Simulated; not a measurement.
**Geometry relaxation, with input and output: C₃H₁₀O₂Si (part 1 of 2)**

The run: geometry relaxation of C₃H₁₀O₂Si. Method and program: RKS r2SCAN-D4/STO-3G.

It belongs to a series of runs on one base structure; here: start relaxed.

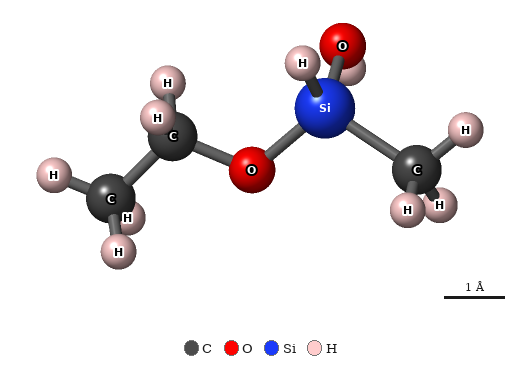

**Figure 1.** The input geometry (ball-and-stick view, seen at a tilt). Bond lengths as drawn: C–C 1.54 Å, C–H 1.03 to 1.13 Å, C–O 1.45 Å, C–Si 1.89 Å, H–O 0.96 Å, H–Si 1.43 Å and O–Si 1.68 to 1.69 Å.

Results in brief

- outcome: converged
- total energy: −15056.8017 eV
- mean-field energy: −15056.7194 eV
- largest force (length of the vector) at the end: 0.021 eV/Å
- hardware: 1 thread of Arm Neoverse V1, 24 GiB of memory available, shared host
- wall time: 37 s
- peak memory: 0.13 GiB

Input file
```yaml
crystal:
  periodic: [false, false, false]
  atoms:
    - { symbol: C, position_ang: [0.6309, -2.6164, -0.5668] }
    - { symbol: C, position_ang: [0.8889, -1.2468, 0.0891] }
    - { symbol: O, position_ang: [-0.1799, -0.326, -0.2503] }
    - { symbol: Si, position_ang: [0.0093, 1.2267, 0.3775] }
    - { symbol: C, position_ang: [-1.1363, 2.3919, -0.5707] }
    - { symbol: O, position_ang: [-0.4769, 1.1448, 1.9847] }
    - { symbol: H, position_ang: [-0.3567, -2.9562, -0.2337] }
    - { symbol: H, position_ang: [0.5505, -2.4321, -1.6712] }
    - { symbol: H, position_ang: [1.3613, -3.2935, -0.3139] }
    - { symbol: H, position_ang: [1.861, -0.8718, -0.2511] }
    - { symbol: H, position_ang: [0.9389, -1.3909, 1.1968] }
    - { symbol: H, position_ang: [1.3602, 1.6772, 0.3156] }
    - { symbol: H, position_ang: [-2.2377, 2.1221, -0.5274] }
    - { symbol: H, position_ang: [-0.8713, 2.4603, -1.5888] }
    - { symbol: H, position_ang: [-1.0666, 3.3936, -0.134] }
    - { symbol: H, position_ang: [-1.2986, 0.6944, 2.1884] }
basis:
  gaussian: { orbitals: STO-3G }
hamiltonian:
  xc: r2scan
  dispersion: d4
relax:
  f_tol: 0.02
  max_steps: 40
scf:
  lower_state_search: "off"
output:
  orbitals: {}
```

Launched with:
```bash
dft run input.yaml --threads 1 --pin off --max-ram 2048MiB --backend cpu --events-out ev --progress --plain --runs-dir out
```

Log
```
The last accepted step is kept in [file] (removed where the run ends without a failure and the disk answers)
Engine: dft, aarch64-unknown-linux-gnu
Functional definition: r2SCAN
  parameter k0 = 0.174
  parameter k1 = 0.065
  parameter a1 = 4.9479
  exchange = r2scan_x(k0 = k0, k1 = k1, a1 = a1)
  correlation = r2scan_c
these checks for a lower state are left out or cut short: stability, starts, cluster_reference, orbital_swaps, neighbouring_geometries, increment
645 factors; integrals over basis functions are off by at most 1.3e-5 eV
mean field evaluation 1: about -15053.6911 eV, gradient 2.8e1 eV
mean field evaluation 2: about -15052.7881 eV, gradient 3.4e1 eV
mean field evaluation 4: about -15056.2310 eV, gradient 1.0e0 eV
mean field evaluation 8: about -15056.0915 eV, gradient 6.8e-2 eV
mean field evaluation 16: about -15056.0915 eV, gradient 3.9e-6 eV
mean field -15056.09149208 eV, -553.3011569485 hartree, gradient 3.9e-6 eV, S^2 0.000000; 0 other end points of the search recorded, 0 dependent functions left out
the calculation of the forces begins
reference -15056.09150020 eV, -553.3011572471 hartree; 29, 29 occupied and 15, 15 virtual orbitals, 645 factors
relax step   1: F+E_penalty+E_count = -15056.17385253 eV  Δ(F+E_penalty+E_count) = +0.000e0 eV  max|allowed force component| = 3.709e0 eV/Å  Δτ_max = 0.0000 Å  (13 SCF iters, accepted)
these checks for a lower state are left out or cut short: stability, starts, cluster_reference, orbital_swaps, neighbouring_geometries, increment
645 factors; integrals over basis functions are off by at most 1.3e-5 eV
mean field -15056.61816604 eV, -553.3205118598 hartree, gradient 3.6e-6 eV, S^2 0.000000; 0 other end points of the search recorded, 0 dependent functions left out
the calculation of the forces begins
reference -15056.61817415 eV, -553.3205121578 hartree; 29, 29 occupied and 15, 15 virtual orbitals, 645 factors
relax step   2: F+E_penalty+E_count = -15056.70048630 eV  Δ(F+E_penalty+E_count) = -5.266e-1 eV  max|allowed force component| = 9.295e-1 eV/Å  Δτ_max = 0.1037 Å  (18 SCF iters, accepted)
these checks for a lower state are left out or cut short: stability, starts, cluster_reference, orbital_swaps, neighbouring_geometries, increment
645 factors; integrals over basis functions are off by at most 1.3e-5 eV
mean field -15056.69495206 eV, -553.3233336938 hartree, gradient 3.6e-6 eV, S^2 0.000000; 0 other end points of the search recorded, 0 dependent functions left out
the calculation of the forces begins
reference -15056.69496014 eV, -553.3233339906 hartree; 29, 29 occupied and 15, 15 virtual orbitals, 645 factors
relax step   3: F+E_penalty+E_count = -15056.77720765 eV  Δ(F+E_penalty+E_count) = -7.672e-2 eV  max|allowed force component| = 5.996e-1 eV/Å  Δτ_max = 0.0938 Å  (18 SCF iters, accepted)
these checks for a lower state are left out or cut short: stability, starts, cluster_reference, orbital_swaps, neighbouring_geometries, increment
645 factors; integrals over basis functions are off by at most 1.3e-5 eV
mean field evaluation 32: about -15056.8564 eV, gradient 1.7e-1 eV
mean field -15056.70952597 eV, -553.3238692753 hartree, gradient 3.4e-6 eV, S^2 0.000000; 0 other end points of the search recorded, 0 dependent functions left out
the calculation of the forces begins
reference -15056.70953398 eV, -553.3238695696 hartree; 29, 29 occupied and 15, 15 virtual orbitals, 645 factors
relax step   4: F+E_penalty+E_count = -15056.79176537 eV  Δ(F+E_penalty+E_count) = -1.456e-2 eV  max|allowed force component| = 2.431e-1 eV/Å  Δτ_max = 0.1405 Å  (18 SCF iters, accepted)
these checks for a lower state are left out or cut short: stability, starts, cluster_reference, orbital_swaps, neighbouring_geometries, increment
645 factors; integrals over basis functions are off by at most 1.3e-5 eV
mean field -15056.71775602 eV, -553.3241717239 hartree, gradient 3.4e-6 eV, S^2 0.000000; 0 other end points of the search recorded, 0 dependent functions left out
the calculation of the forces begins
reference -15056.71776402 eV, -553.3241720178 hartree; 29, 29 occupied and 15, 15 virtual orbitals, 645 factors
relax step   5: F+E_penalty+E_count = -15056.80003429 eV  Δ(F+E_penalty+E_count) = -8.269e-3 eV  max|allowed force component| = 4.807e-2 eV/Å  Δτ_max = 0.0534 Å  (16 SCF iters, accepted)
these checks for a lower state are left out or cut short: stability, starts, cluster_reference, orbital_swaps, neighbouring_geometries, increment
645 factors; integrals over basis functions are off by at most 1.6e-5 eV
mean field -15056.71833612 eV, -553.3241930420 hartree, gradient 3.7e-6 eV, S^2 0.000000; 0 other end points of the search recorded, 0 dependent functions left out
the calculation of the forces begins
reference -15056.71834409 eV, -553.3241933352 hartree; 29, 29 occupied and 15, 15 virtual orbitals, 645 factors
relax step   6: F+E_penalty+E_count = -15056.80067413 eV  Δ(F+E_penalty+E_count) = -6.398e-4 eV  max|allowed force component| = 9.142e-2 eV/Å  Δτ_max = 0.0502 Å  (17 SCF iters, accepted)
these checks for a lower state are left out or cut short: stability, starts, cluster_reference, orbital_swaps, neighbouring_geometries, increment
645 factors; integrals over basis functions are off by at most 1.5e-5 eV
mean field -15056.71922222 eV, -553.3242256056 hartree, gradient 3.3e-6 eV, S^2 0.000000; 0 other end points of the search recorded, 0 dependent functions left out
the calculation of the forces begins
reference -15056.71923019 eV, -553.3242258986 hartree; 29, 29 occupied and 15, 15 virtual orbitals, 645 factors
relax step   7: F+E_penalty+E_count = -15056.80156110 eV  Δ(F+E_penalty+E_count) = -8.870e-4 eV  max|allowed force component| = 2.431e-2 eV/Å  Δτ_max = 0.0253 Å  (18 SCF iters, accepted)
these checks for a lower state are left out or cut short: stability, starts, cluster_reference, orbital_swaps, neighbouring_geometries, increment
645 factors; integrals over basis functions are off by at most 1.4e-5 eV
mean field evaluation 64: about -15056.7193 eV, gradient 2.5e-6 eV
mean field -15056.71934767 eV, -553.3242302158 hartree, gradient 3.3e-6 eV, S^2 0.000000; 0 other end points of the search recorded, 0 dependent functions left out
the calculation of the forces begins
reference -15056.71935564 eV, -553.3242305088 hartree; 29, 29 occupied and 15, 15 virtual orbitals, 645 factors
relax step   8: F+E_penalty+E_count = -15056.80169807 eV  Δ(F+E_penalty+E_count) = -1.370e-4 eV  max|allowed force component| = 1.825e-2 eV/Å  Δτ_max = 0.0165 Å  (18 SCF iters, accepted)
```

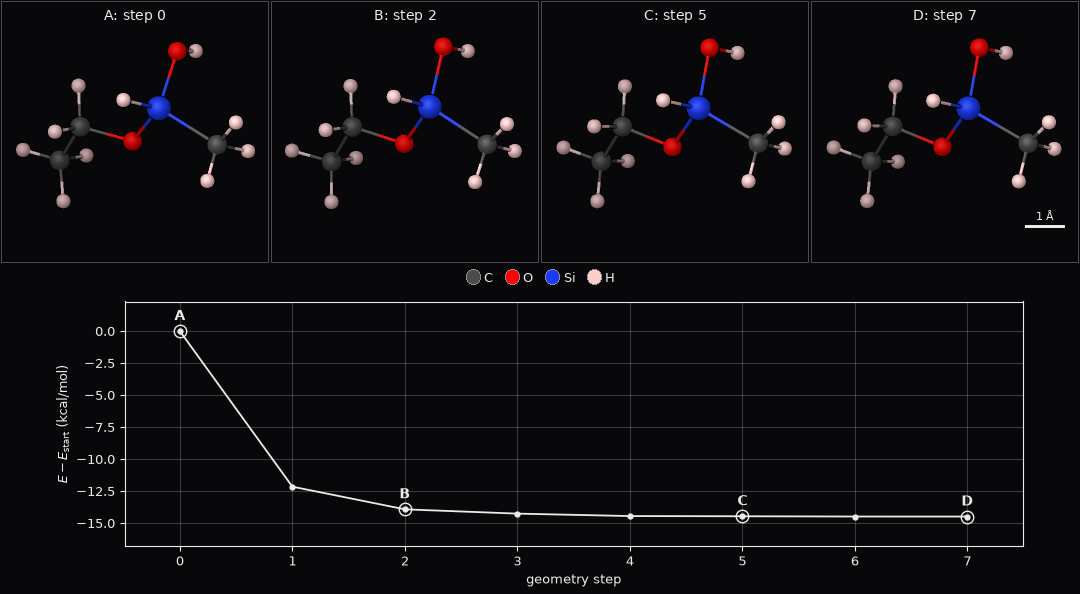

**Figure 2.** Frames of the relaxation (ball-and-stick view, seen at a tilt) above the curves, on which the letters mark them (the first geometry is step 0 here and step 1 in the log).

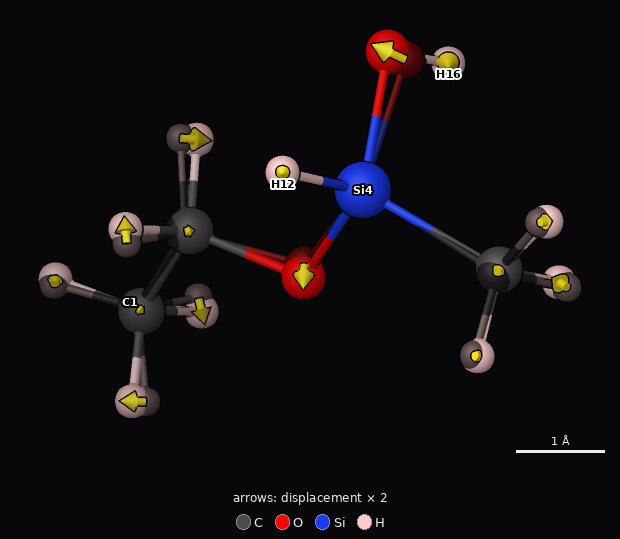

**Figure 3.** Start (faint) and end (solid) with the displacements as yellow arrows, magnified 2 times (ball-and-stick view, seen at a tilt). The two geometries are laid on each other by the best rigid fit. The largest move after the best rigid fit is that of O6, 0.24 Å. Largest moves by element: O 0.24 Å, H 0.20 Å, C 0.07 Å, Si 0.03 Å. Distances before and after: C1–H9 1.028 → 1.099 Å, O6–H16 0.959 → 1.021 Å, C5–H14 1.054 → 1.096 Å, C5–H13 1.135 → 1.095 Å. Among the angles that change: Si4–O6–H16 118.3° → 103.6°, O6–Si4–H12 109.3° → 103.8°, O3–Si4–O6 106.2° → 111.1°. Over 7 geometry steps the energy falls by 14.5 kcal/mol. The largest force component goes from 3.7 to 0.018 eV/Å. (Atoms are counted from 1 in the order of the input.)

```
Total energy: -15056.80170605 eV, -553.3272568304 hartree
Atom 0 at     0.597231    -2.590104    -0.598703 Å, force     0.003741     0.003161    -0.014062 eV/Å
Atom 1 at     0.828478    -1.224232     0.107304 Å, force    -0.007571    -0.006724     0.018253 eV/Å
Atom 2 at    -0.154411    -0.274045    -0.412809 Å, force     0.000859     0.007679     0.000851 eV/Å
Atom 3 at     0.034070     1.248026     0.367545 Å, force    -0.002922    -0.005871     0.003827 eV/Å
Atom 4 at    -1.181473     2.362940    -0.522927 Å, force    -0.000770    -0.000213    -0.000632 eV/Å
Atom 5 at    -0.247931     1.117559     2.048768 Å, force     0.000134    -0.003195    -0.010482 eV/Å
Atom 6 at    -0.415980    -2.960806    -0.390060 Å, force     0.003426     0.007767     0.001713 eV/Å
Atom 7 at     0.711156    -2.477024    -1.685772 Å, force    -0.000777    -0.008047     0.000727 eV/Å
Atom 8 at     1.326662    -3.330387    -0.240134 Å, force    -0.000436     0.001137    -0.000152 eV/Å
Atom 9 at     1.878631    -0.893590    -0.083084 Å, force    -0.001926    -0.001955    -0.004564 eV/Å
Atom 10 at     0.735455    -1.369852     1.210750 Å, force     0.002343     0.004251     0.003329 eV/Å
Atom 11 at     1.398531     1.737988     0.282943 Å, force    -0.002251     0.001912     0.000189 eV/Å
Atom 12 at    -2.206546     1.983032    -0.452606 Å, force     0.001310    -0.000371    -0.000469 eV/Å
Atom 13 at    -0.929543     2.436568    -1.586578 Å, force     0.001148     0.000435     0.001128 eV/Å
Atom 14 at    -1.170085     3.376365    -0.107092 Å, force     0.000270    -0.000217     0.000306 eV/Å
Atom 15 at    -1.227245     0.834861     2.106656 Å, force     0.003423     0.000252     0.000040 eV/Å
Dipole moment:    -0.092564     0.010496    -0.010962 e Å
Checks for a lower state left out: stability, starts, cluster_reference, orbital_swaps, neighbouring_geometries, increment
```
